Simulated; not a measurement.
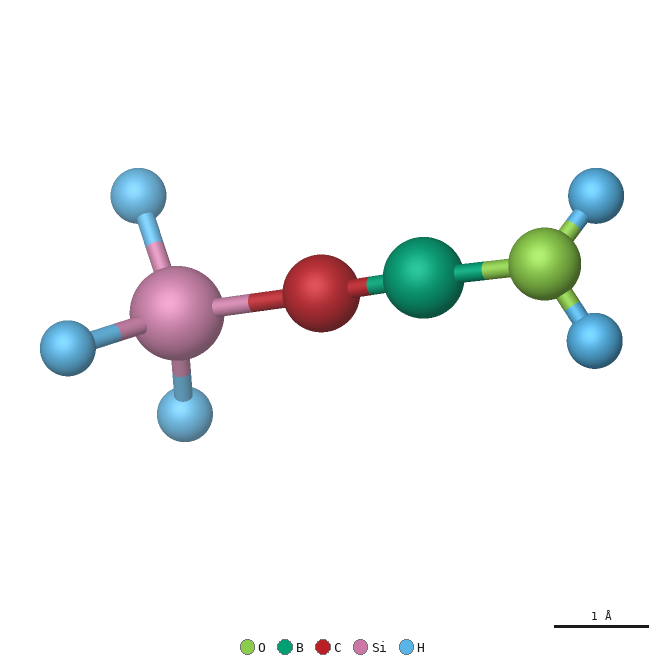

The picture comes from a calculation with the program.

A ball-and-stick model of a molecule.

Identify the structure.

The molecule is CH5BOSi. Coordination: 1 O trigonal pyramidal; 1 B linear; 1 C linear; 1 Si tetrahedral.

Cost: the run behind this (9 atoms in its input) needed 15 s of wall time on 2 threads of Arm Neoverse V2. The host was shared with other jobs. The program was a development build.
